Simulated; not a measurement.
**BeB3: a trial structure relaxed**

Where does BeB3 go from the start given, AlF3 type (R-3c, No. 167)?

Method: DFT PBE, scalar-relativistic, plane waves, PAW.

### 1 The structure to begin with

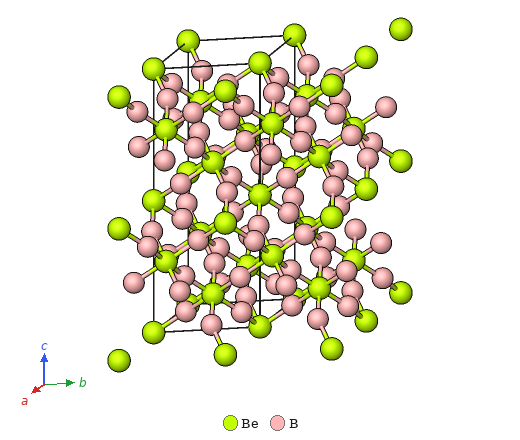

Start, viewed slightly off an axis; beryllium green, boron pink. 2×2×1 cells are drawn. Atoms on the faces are drawn again on the opposite ones. The cell drawn here is the conventional one.

Structure file:

```cif
data_structure
_symmetry_space_group_name_H-M 'R-3c:H'
_symmetry_Int_Tables_number 167
_cell_length_a 4.3273
_cell_length_b 4.3273
_cell_length_c 10.9235
_cell_angle_alpha 90.000
_cell_angle_beta 90.000
_cell_angle_gamma 120.000
_cell_volume 177.15
loop_
_atom_site_label
_atom_site_type_symbol
_atom_site_symmetry_multiplicity
_atom_site_Wyckoff_symbol
_atom_site_fract_x
_atom_site_fract_y
_atom_site_fract_z
_atom_site_occupancy
Be1 Be 6 b 0.33333 0.66667 0.16667 1
B1 B 18 e 0.09417 0.33333 0.08333 1
```

### 2 A first look at the start

input.yaml

```yaml
crystal:
  lattice:
    - [2.1636557482, 1.2491872286, 3.6411812738]
    - [-2.1636557482, 1.2491872286, 3.6411812738]
    - [0.0, -2.4983744573, 3.6411812738]
  atoms:
    - { symbol: Be, position: [0.5, 0.5, 0.5] }
    - { symbol: Be, position: [0.0, 0.0, 0.0] }
    - { symbol: B, position: [0.1775, 0.3225, 0.75] }
    - { symbol: B, position: [0.75, 0.1775, 0.3225] }
    - { symbol: B, position: [0.3225, 0.75, 0.1775] }
    - { symbol: B, position: [0.8225, 0.6775, 0.25] }
    - { symbol: B, position: [0.25, 0.8225, 0.6775] }
    - { symbol: B, position: [0.6775, 0.25, 0.8225] }
basis:
  ecutwfc: 420
kpoints:
  mp_grid: { grid: [6, 6, 6] }
hamiltonian:
  xc: pbe
scf:
  occupations: { method: gaussian, width: 0.1 }
  lower_state_search: "off"
output:
  forces: true
  stress: true
  eigenvalues: true
```

Started as:

```sh
$ dft run input.yaml --threads 1 --pin off --max-ram 2560MiB --backend cpu --events-out ev --progress --plain --runs-dir out
```

Log, shortened:

```text
[...]
SCF converged after 6 iterations
Free energy (F): -1103.722482 eV
[...]
E sigma→0 (E₀):  -1103.717482 eV
Entropy (-TS):   -0.010000 eV (-1.250 meV/atom)
Fermi energy:    9.703395 eV
[...]
--- Forces (eV/Å), atoms counted from 1 ---
  atom   1  Be     0.00000000     0.00000000    -0.00000000
  atom   2  Be     0.00000000     0.00000000     0.00000000
  atom   3  B     -0.14116224     0.00000000     0.00000000
  atom   4  B      0.07058112    -0.12225009    -0.00000000
  atom   5  B      0.07058112     0.12225009     0.00000000
  atom   6  B      0.14116224     0.00000000     0.00000000
  atom   7  B     -0.07058112     0.12225009     0.00000000
  atom   8  B     -0.07058112    -0.12225009    -0.00000000
[...]
--- Stress (GPa, compression-positive) ---
       41.251467       0.000000      -0.000000
        0.000000      41.251467       0.000000
        0.000000       0.000000      37.308869
  P = ⅓ Tr σ = 39.9373 GPa (399.373 kbar)
--- Band table (eV; the first three rows and the last of 32) ---
  k-point 0: bands = ["-5.4715", "1.2496", "1.8020", "1.8020", "1.9605", "3.3562", "3.7456", "3.7456", "4.2447", "4.6073", "4.6073", "8.7544", "8.7544", "10.8460", "12.9836", "15.3730", "15.3730", "16.6219", "16.6219"]
[...]
```

Wall time 1.8 s (1 thread of Arm Neoverse V2, shared host); peak memory 0.31 GiB.

Read-out: pressure 39.9 GPa, largest force 0.14 eV/Å, gap on this mesh none (metal). Stress or forces are large, so a loose relaxation on a coarse mesh comes first.

[end of part 1 of 3]
